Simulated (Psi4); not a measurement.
**B3LYP/6-31G(d) (spherical functions) run of CH2AlN (SMILES N#[C][AlH2])**

What is the vertical ionisation energy of CH2AlN at B3LYP/6-31G* (spherical functions)? 

The calculation is run with Psi4 1.11.

### Step 1. Starting point

CH2AlN has 5 atoms, charge 0, and is taken as a singlet. As SMILES, `N#[C][AlH2]`. The coordinates come from a PBE0-D4/def2-TZVP relaxation.

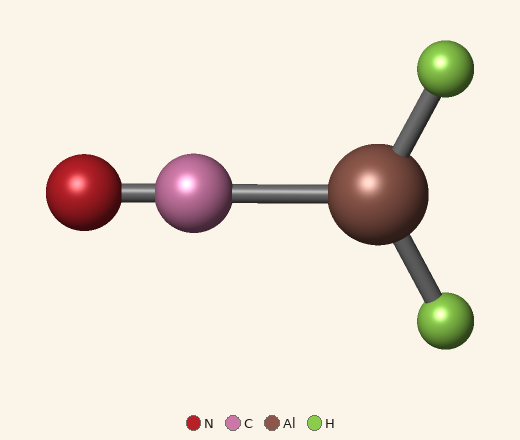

Viewed from a chosen angle; nitrogen red, carbon pink, aluminium brown, hydrogen green.

### Step 2. A single-point energy at B3LYP/6-31G(d) (spherical functions)

Contents of input.dat:

```
memory 1.6 GB

molecule {
  0 1
  N      1.382300    -1.346000     1.394200
  C      0.714200    -0.698000     0.711800
  Al    -0.407200     0.390000    -0.434600
  H     -1.629700    -0.322900    -1.120200
  H     -0.009700     1.903200    -0.592600
  symmetry c1
  no_reorient
  no_com
}

set basis 6-31G*
set puream true
set e_convergence 1e-09
set d_convergence 1e-08
set scf_type pk
set dft_radial_points 99
set dft_spherical_points 590

e_tot, wfn = energy("b3lyp", return_wfn=True)
oeprop(wfn, "DIPOLE", "WIBERG_LOWDIN_INDICES", "MAYER_INDICES", title="B3LYP")
```

On the command line:

```console
$ psi4 -i input.dat -o output.dat -n 1
```

output.dat:

```text
[...]
  Running in c1 symmetry.
[...]
  Nuclear repulsion =   69.014155576228063
[...]
  Multiplicity = 1
[...]
  Nalpha       = 14
  Nbeta        = 14
[...]
    Number of basis functions: 50
[...]
   @RKS iter   1:  -336.35040404402838   -6.67805e-01   8.89590e-03 ADIIS/DIIS
[...]
   @RKS iter  10:  -336.46768600890431   -5.68434e-13   2.43904e-09 DIIS
[...]
    Orbital Energies [Eh]
    ---------------------
    Doubly Occupied:
       1A    -56.081251     2A    -14.342130     3A    -10.197716
       4A     -4.178148     5A     -2.735876     6A     -2.728455
       7A     -2.726722     8A     -0.902085     9A     -0.513826
      10A     -0.401176    11A     -0.355068    12A     -0.347544
      13A     -0.347224    14A     -0.326960
[...]
  @RKS Final Energy:  -336.46768600890431
   => Energetics <=
    Nuclear Repulsion Energy =             69.0141555762280632
    One-Electron Energy =                -600.2856219573059207
    Two-Electron Energy =                 220.3772979766830815
    DFT Exchange-Correlation Energy =     -25.5735176045095827
    Empirical Dispersion Energy =           0.0000000000000000
    VV10 Nonlocal Energy =                  0.0000000000000000
    Total Energy =                       -336.4676860089043657
[...]
 Multipole Moments:
 ------------------------------------------------------------------------------------
     Multipole            Electronic (a.u.)      Nuclear  (a.u.)        Total (a.u.)
 ------------------------------------------------------------------------------------
 L = 1.  Multiply by 2.5417464519 to convert [e a0] to [Debye]
 Dipole X            :        -14.0125355           13.2815621           -0.7309734
 Dipole Y            :         13.8611337          -13.1519269            0.7092068
 Dipole Z            :        -13.3467818           12.5999379           -0.7468438
 Magnitude           :                                                    1.2629616
[...]
```

Run time: 4.8 s. Hardware: 1 thread of Intel Xeon 6975P-C (Granite Rapids), shared host; peak memory 0.57 GiB.

### Step 3. The doublet cation, same level

Contents of job.json:

```json
{
 "schema_name": "qcschema_input",
 "schema_version": 1,
 "molecule": {
  "schema_name": "qcschema_molecule",
  "schema_version": 2,
  "symbols": ["N", "C", "Al", "H", "H"],
  "geometry": [2.61216842, -2.54357136, 2.63465616, 1.3496424, -1.31902883, 1.34510706, -0.76949648, 0.73699319, -0.82127497, -3.07968667, -0.61019257, -2.1168712, -0.01833034, 3.59652676, -1.1198517],
  "molecular_charge": 1,
  "molecular_multiplicity": 2,
  "fix_symmetry": "c1",
  "fix_com": true,
  "fix_orientation": true
 },
 "driver": "energy",
 "model": {
  "method": "b3lyp",
  "basis": "6-31G*"
 },
 "keywords": {
  "reference": "uks",
  "puream": true,
  "e_convergence": 1e-09,
  "d_convergence": 1e-08,
  "scf_type": "pk",
  "dft_radial_points": 99,
  "dft_spherical_points": 590,
  "maxiter": 200
 }
}
```

On the command line:

```console
$ psi4 --qcschema job.json -n 1 --memory 1600MB
```

stdout:

```text
[...]
  Running in c1 symmetry.
[...]
  Nuclear repulsion =   69.014155664648129
[...]
  Multiplicity = 2
[...]
  Nalpha       = 14
  Nbeta        = 13
[...]
    Number of basis functions: 50
[...]
   @UKS iter   1:  -335.89253946139581   -2.09940e-01   9.19021e-03 ADIIS/DIIS
[...]
   @UKS iter  16:  -336.04832171984197   -2.27374e-12   7.28600e-09 DIIS
[...]
   @S^2 Observed:                7.652397625E-01
[...]
    Orbital Energies [Eh]
    ---------------------
    Alpha Occupied:
       1A    -56.352997     2A    -14.617625     3A    -10.465543
       4A     -4.446687     5A     -3.003111     6A     -2.998093
       7A     -2.996340     8A     -1.179381     9A     -0.767320
      10A     -0.669391    11A     -0.629727    12A     -0.607369
      13A     -0.599338    14A     -0.598712
    Alpha Virtual:
      15A     -0.319498    16A     -0.251516    17A     -0.211081
      18A     -0.184910    19A     -0.172699    20A     -0.105230
      21A     -0.075461    22A     -0.021751    23A     -0.017198
      24A     -0.013563    25A      0.172820    26A      0.219645
[...]
  @UKS Final Energy:  -336.04832171984197
   => Energetics <=
    Nuclear Repulsion Energy =             69.0141556646481291
    One-Electron Energy =                -592.9010536497250996
    Two-Electron Energy =                 213.1398491552921826
    DFT Exchange-Correlation Energy =     -25.3012728900571098
    Empirical Dispersion Energy =           0.0000000000000000
    VV10 Nonlocal Energy =                  0.0000000000000000
    Total Energy =                       -336.0483217198419652
[...]
 Multipole Moments:
 ------------------------------------------------------------------------------------
     Multipole            Electronic (a.u.)      Nuclear  (a.u.)        Total (a.u.)
 ------------------------------------------------------------------------------------
 L = 1.  Multiply by 2.5417464519 to convert [e a0] to [Debye]
 Dipole X            :        -14.0366087           13.2815621           -0.7550466
 Dipole Y            :         13.8746482          -13.1519268            0.7227214
 Dipole Z            :        -13.4062473           12.5999380           -0.8063094
 Magnitude           :                                                    1.3200592
[...]
```

The result, in JSON:

```text
{
 "driver": "energy",
 "model": {
  "method": "b3lyp",
  "basis": "6-31G*"
 },
 "success": true,
 "return_result": -336.04832171984197,
 "properties": {
  "calcinfo_nbasis": 50,
  "calcinfo_nmo": 50,
  "calcinfo_nalpha": 14,
  "calcinfo_nbeta": 13,
  "calcinfo_natom": 5,
  "nuclear_repulsion_energy": 69.01415566464813,
  "return_energy": -336.04832171984197,
  "scf_one_electron_energy": -592.9010536497251,
  "scf_two_electron_energy": 213.13984915529218,
  "scf_xc_energy": -25.30127289005711,
  "scf_dipole_moment": [-0.7550465700792035, 0.7227214067180991, -0.8063093673650936],
  "scf_total_energy": -336.04832171984197,
  "scf_iterations": 16
 }
}
```

Run time: 9.9 s. Hardware: 1 thread of Intel Xeon 6975P-C (Granite Rapids), shared host; peak memory 0.57 GiB.

### Step 4. Outcome

At B3LYP/6-31G* (spherical functions):

```
                                          quantity          value
                      singlet CH2AlN: total energy  -336.46769 Eh
                     singlet CH2AlN: dipole moment         3.21 D
                       singlet CH2AlN: HOMO energy       -8.90 eV
                       singlet CH2AlN: LUMO energy       -2.67 eV
                     singlet CH2AlN: HOMO–LUMO gap        6.23 eV
                      doublet cation: total energy  -336.04832 Eh
doublet cation: HOMO energy (highest over α and β)      -15.62 eV
 doublet cation: LUMO energy (lowest over α and β)      -13.93 eV
                              doublet cation: ⟨S²⟩          0.765
vertical ionisation energy (to the doublet cation)      11.411 eV
```

Removing an electron at fixed nuclei costs 11.41 eV (263 kcal/mol). The negative HOMO energy of the first species, 8.90 eV, lies 2.51 eV below that difference.
